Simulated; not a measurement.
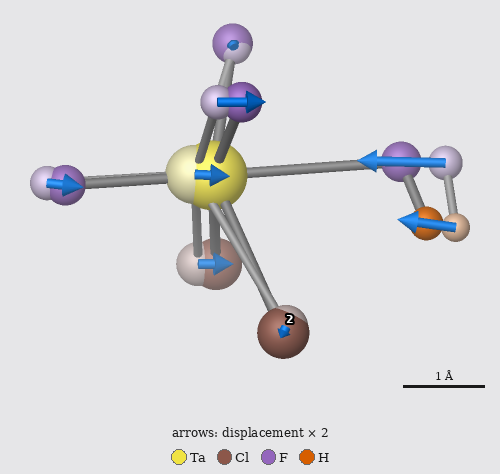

This is a relaxation of TaHCl$_{2}$F$_{4}$. The starting structure is drawn faded, the final one solid; blue arrows show the displacements, magnified 2 times. The two geometries are superimposed by the best rigid fit.

The picture is a ball-and-stick view, seen from a free direction.

The run was meant to prepare an end point of a later path (reaction) calculation, from a guessed geometry; whether the relaxed structure still is that end point isn't judged here.

Level of theory: RKS B3LYP/def2-SVP. (no spin polarisation; force threshold 0.03 eV/Å; at most 50 steps)

> Which element moves most?

Fluorine: up to 0.55 Å, against 0.37 Å for hydrogen.

> What happened in the run?

An F atom moves most after the best rigid fit: 0.55 Å. Largest moves by element: F 0.55 Å, H 0.37 Å, Cl 0.22 Å, Ta 0.22 Å. Some distances before and after: F–Ta 3.118 → 2.351 Å, H–Ta 3.306 → 2.730 Å, Cl–Ta 2.435 → 2.387 Å, F–H 0.928 → 0.945 Å. New bonds form, among them: F–Ta (3.12 → 2.35 Å). Bond angles that change, for instance: Cl–Ta–F 137.1° → 150.8°, Cl–Ta–F 111.3° → 104.0°, F–Ta–F 111.4° → 105.0°. After 8 accepted moves (10 points after the start) the energy has fallen by 7.85 kcal/mol. Largest force component: 1.2 eV/Å at the start, 0.016 eV/Å at the end. The line search rejected the trial steps at points 7, 9 of the run, counted from 0. Cost: 36 s on 4 threads of Arm Neoverse V1, with other jobs on the host, peak memory 0.33 GiB.

Limits of the set-up: the start holds two separate molecules, 2.6 Å apart at their closest, whose relative position is a soft coordinate and is computed without a dispersion correction.
